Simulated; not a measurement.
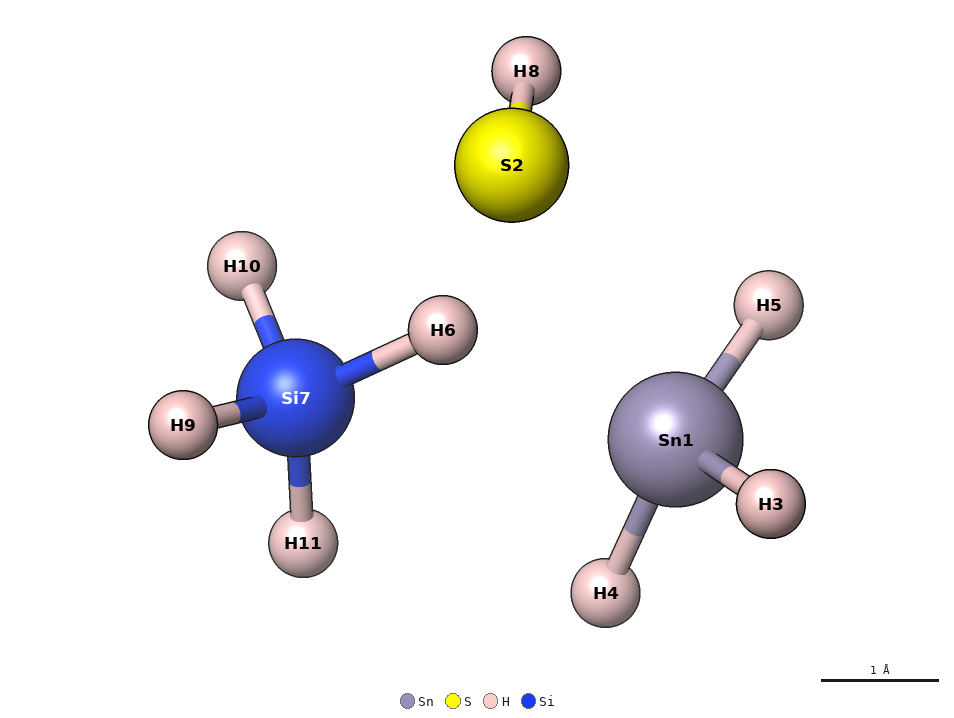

Simulated data, not a measurement (program: the program).

Atoms carry their numbers in the input. Geometry: start.

List the bonds and their lengths.

| bond | length (Å) |
| --- | --- |
| Sn1–H3 | 1.703 |
| Sn1–H4 | 1.713 |
| Sn1–H5 | 1.704 |
| S2–H8 | 1.354 |
| H6–Si7 | 1.571 |
| Si7–H9 | 1.492 |
| Si7–H10 | 1.494 |
| Si7–H11 | 1.499 |

The PBE0-D4/def2-SVP run behind this (11 atoms in its input) took 3.1 min (wall time) on 4 threads of Intel Xeon at 2.5 GHz. The host was shared with other jobs. The program was a development build.
